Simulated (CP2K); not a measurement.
# C2H4ClSi (SMILES C=C[SiH]Cl): GFN2-xTB

What is the energy change on altering one bond length of C2H4ClSi at GFN2-xTB? 

The calculation is run with CP2K 2026.2.

7 further runs of the same task are left out: 4 that didn't finish, 3 set aside as unsound or not needed. Runs told in other sessions of the task aren't counted.

## (1) Starting point

C2H4ClSi has 8 atoms, charge 0, and is taken as a doublet. SMILES: `C=C[SiH]Cl`. Geometry: relaxed at PBE0-D4/def2-TZVP.

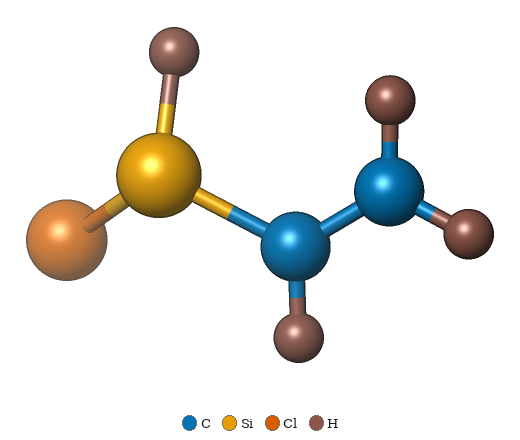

Viewed from a chosen angle; carbon blue, silicon amber, chlorine orange, hydrogen brown.

## (2) A single-point energy at GFN2-xTB

qs.inp reads:

```
&GLOBAL
  PROJECT_NAME qs
  RUN_TYPE ENERGY
  PRINT_LEVEL MEDIUM
&END GLOBAL

&FORCE_EVAL
  METHOD QUICKSTEP
  &DFT
    MULTIPLICITY 2
    UNRESTRICTED_KOHN_SHAM T
    # Quickstep
    &QS
      METHOD XTB
      EPS_DEFAULT 1.0E-10
      &XTB
        GFN_TYPE TBLITE
        &TBLITE
          METHOD GFN2
        &END TBLITE
        CHECK_ATOMIC_CHARGES F
      &END XTB
    &END QS
    &POISSON
      PERIODIC NONE
      POISSON_SOLVER ANALYTIC
    &END POISSON
    # SCF settings
    &SCF
      SCF_GUESS ATOMIC
      EPS_SCF 1.0E-06
      MAX_SCF 150
      ADDED_MOS 8
      &DIAGONALIZATION
        ALGORITHM STANDARD
      &END DIAGONALIZATION
      &MIXING
        METHOD DIRECT_P_MIXING
        ALPHA 0.4
      &END MIXING
      &SMEAR ON
        METHOD FERMI_DIRAC
        ELECTRONIC_TEMPERATURE [K] 300
        FIXED_MAGNETIC_MOMENT 1.0
      &END SMEAR
    &END SCF
    &PRINT
      &MOMENTS
        PERIODIC F
        REFERENCE COM
        MAX_MOMENT 1
      &END MOMENTS
      &MO ON
        ENERGIES T
        OCCUPATION_NUMBERS T
        NDIGITS 6
        &EACH
          QS_SCF 0
        &END EACH
        ADD_LAST NUMERIC
      &END MO
      &HIRSHFELD OFF
      &END HIRSHFELD
    &END PRINT
  &END DFT
  &SUBSYS
    # box in angstrom
    &CELL
      ABC 15.7 16.3 14
      PERIODIC NONE
    &END CELL
    &COORD
      C      0.647000     1.027000    -0.659700
      C      0.628500    -0.066700     0.105400
      Si    -0.903600    -0.642600     0.947100
      Cl    -1.031600    -2.697900     0.941300
      H     -0.256900     1.588200    -0.880600
      H      1.563900     1.404900    -1.102500
      H      1.561300    -0.591000     0.301600
      H     -2.116300    -0.079100     0.291500
    &END COORD
    &TOPOLOGY
      &CENTER_COORDINATES
      &END CENTER_COORDINATES
    &END TOPOLOGY
  &END SUBSYS
&END FORCE_EVAL
```

Command:

```console
$ OMP_NUM_THREADS=1 cp2k.psmp -i qs.inp -o qs.out
```

Standard output:

```text
CP2K| version string:                                       CP2K version 2026.2
[...]
 GLOBAL| Method name                                                        CP2K
[...]
 GLOBAL| Run type                                                         ENERGY
[...]
                             - Atoms:                                          8
[...]
                             - Spherical basis functions:                     30
[...]
 Number of electrons:                                                         12
[...]
  *** SCF run converged in    30 steps ***
[...]
  Fermi energy:                                                -0.29786727203388
[...]
 TB_DIPOLE| Moment [Debye]         -0.01376329       2.30501694       0.52051075
 TB_DIPOLE| Derivative [a.u.]       0.00000000       0.00000000       0.00000000
[...]
 ENERGY| Total FORCE_EVAL ( QS ) energy [hartree]            -12.547561416194792
[...]
```

Run time: 0.36 s. Hardware: 1 thread of Arm Neoverse V1, shared host; peak memory 0.14 GiB.

## (3) The distorted shape, same level

molecule.inp reads:

```
&FORCE_EVAL
    METHOD QS
    &DFT
        MULTIPLICITY 2
        UNRESTRICTED_KOHN_SHAM T
        &QS
            METHOD XTB
            EPS_DEFAULT 1.0E-10
            &XTB
                GFN_TYPE TBLITE
                &TBLITE
                    METHOD GFN2
                &END TBLITE
                CHECK_ATOMIC_CHARGES F
            &END XTB
        &END QS
        &POISSON
            PERIODIC NONE
            POISSON_SOLVER ANALYTIC
        &END POISSON
        &SCF
            SCF_GUESS ATOMIC
            EPS_SCF 1.0E-06
            MAX_SCF 150
            ADDED_MOS 8
            &DIAGONALIZATION
                ALGORITHM STANDARD
            &END DIAGONALIZATION
            &MIXING
                METHOD DIRECT_P_MIXING
                ALPHA 0.4
            &END MIXING
            &SMEAR ON
                METHOD FERMI_DIRAC
                ELECTRONIC_TEMPERATURE [K] 300
                FIXED_MAGNETIC_MOMENT 1.0
            &END SMEAR
        &END SCF
        &PRINT
            &MOMENTS
                PERIODIC F
                REFERENCE COM
                MAX_MOMENT 1
            &END MOMENTS
            &MO ON
                ENERGIES T
                OCCUPATION_NUMBERS T
                NDIGITS 6
                &EACH
                    QS_SCF 0
                &END EACH
                ADD_LAST NUMERIC
            &END MO
            &HIRSHFELD OFF
            &END HIRSHFELD
        &END PRINT
    &END DFT
    &SUBSYS
        &CELL
            ABC 15.7 17.6 15
            PERIODIC NONE
        &END CELL
        &COORD
            C      0.669200     2.339414    -1.577802
            C      0.628500    -0.066700     0.105400
            Si    -0.903600    -0.642600     0.947100
            Cl    -1.031600    -2.697900     0.941300
            H     -0.234700     2.900614    -1.798702
            H      1.586100     2.717314    -2.020602
            H      1.561300    -0.591000     0.301600
            H     -2.116300    -0.079100     0.291500
        &END COORD
        &TOPOLOGY
            &CENTER_COORDINATES
            &END CENTER_COORDINATES
        &END TOPOLOGY
    &END SUBSYS
&END FORCE_EVAL

&GLOBAL
    PROJECT_NAME molecule
    RUN_TYPE ENERGY
    PRINT_LEVEL MEDIUM
&END GLOBAL
```

Command:

```console
$ OMP_NUM_THREADS=1 cp2k.psmp -i molecule.inp > molecule.out 2>&1
```

Standard output:

```text
CP2K| version string:                                       CP2K version 2026.2
[...]
 GLOBAL| Method name                                                        CP2K
[...]
 GLOBAL| Run type                                                         ENERGY
[...]
                             - Atoms:                                          8
[...]
                             - Spherical basis functions:                     30
[...]
 Number of electrons:                                                         12
[...]
  *** SCF run converged in    58 steps ***
[...]
  Fermi energy:                                                -0.33081633920072
[...]
 TB_DIPOLE| Moment [Debye]         -0.52278283       1.94966148       0.80052591
 TB_DIPOLE| Derivative [a.u.]       0.00000000       0.00000000       0.00000000
[...]
 ENERGY| Total FORCE_EVAL ( QS ) energy [hartree]            -12.307105988842149
[...]
```

Run time: 0.48 s. Hardware: 1 thread of Arm Neoverse V1, shared host; peak memory 0.14 GiB.

## (4) Outcome

Level: GFN2-xTB.

| quantity | value |
| --- | --- |
| first shape: total energy | -12.54756 Eh |
| first shape: dipole moment (from atomic charges alone) | 2.36 D |
| first shape: HOMO energy (highest over α and β) | -8.53 eV |
| first shape: LUMO energy (lowest over α and β) | -8.01 eV |
| first shape: dispersion energy | -13.47 kJ/mol |
| distorted shape: total energy | -12.30711 Eh |
| distorted shape: dipole moment (from atomic charges alone) | 2.17 D |
| distorted shape: HOMO energy (highest over α and β) | -9.44 eV |
| distorted shape: LUMO energy (lowest over α and β) | -8.64 eV |
| distorted shape: dispersion energy | -11.29 kJ/mol |
| energy change with the C1–C2 bond stretched from 1.335 to 2.937 Å | 6.543 eV |

With the C1–C2 bond stretched from 1.335 to 2.937 Å the energy rises by 6.54 eV (151 kcal/mol). The first shape isn't relaxed at this level, so the change isn't measured from a minimum. The dipole (first shape) comes from point charges on the atoms alone, without atomic dipoles, so it is partial. The dipole (distorted shape) comes from point charges on the atoms alone, without atomic dipoles, so it is partial.
